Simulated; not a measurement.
C7H5O2Ru (charge −1)

```tsv
atom	x (Å)	y (Å)	z (Å)
Ru	0.0016	-0.0057	-0.8429
C	1.2067	0.0842	1.0882
C	0.4458	-1.1341	1.1299
C	-0.9313	-0.7726	1.1354
C	-1.0200	0.6613	1.1132
C	0.3022	1.1987	1.1019
H	2.2941	0.1510	1.0645
H	0.8467	-2.1457	1.1531
H	-1.7728	-1.4641	1.1420
H	-1.9426	1.2407	1.1022
H	0.5724	2.2527	1.1155
C	1.2634	-0.0582	-2.1569
O	2.0965	-0.0906	-2.9938
C	-1.2651	0.0287	-2.1574
O	-2.0975	0.0535	-2.9949
```

Geometry: r2SCAN-D4/def2-SVPD; core potentials replace the inner electrons of Ru.

The calculation used RKS PBE0-D4/def2-TZVPD.

What will maps of the electron density and electron localisation function show?

C–C (1.42 Å): ρ is about 2 e/Å³ halfway; the ELF peaks at about 0.95 between the atoms: a covalent bond.
C–H (1.09 Å): ρ at the midpoint is about 2 e/Å³; the ELF climbs to about 1 towards the hydrogen, as it does in any bond to H: a covalent bond by its length.

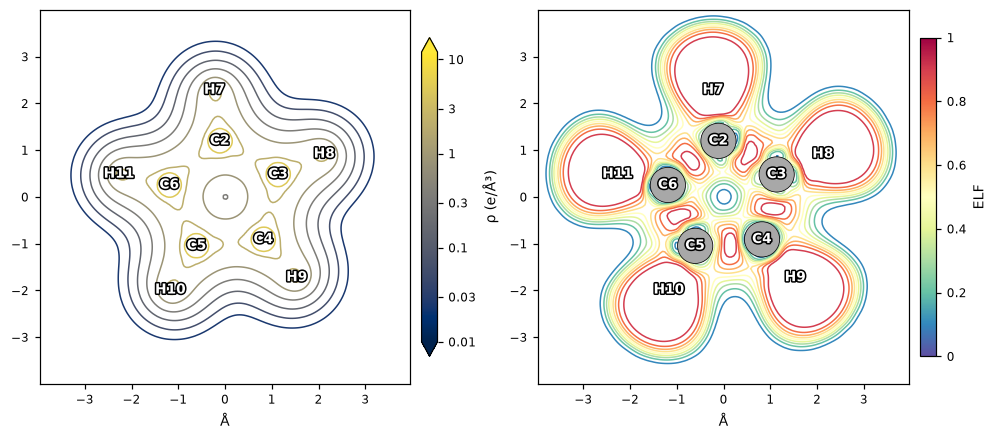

Computed electron density and electron localisation function on the plane of atoms C4, C3 and H8, in this order. Grey discs cover the atomic cores in the ELF map. 

The PBE0-D4/def2-TZVPD single point behind this (15 atoms in its input) took 19 s of wall time on 4 threads of Arm Neoverse V1. Command: `dft run in.yaml --threads 4 --pin off --events-out ev --progress --plain --max-ram 8704MiB`. The host was shared, and the program was a development build.
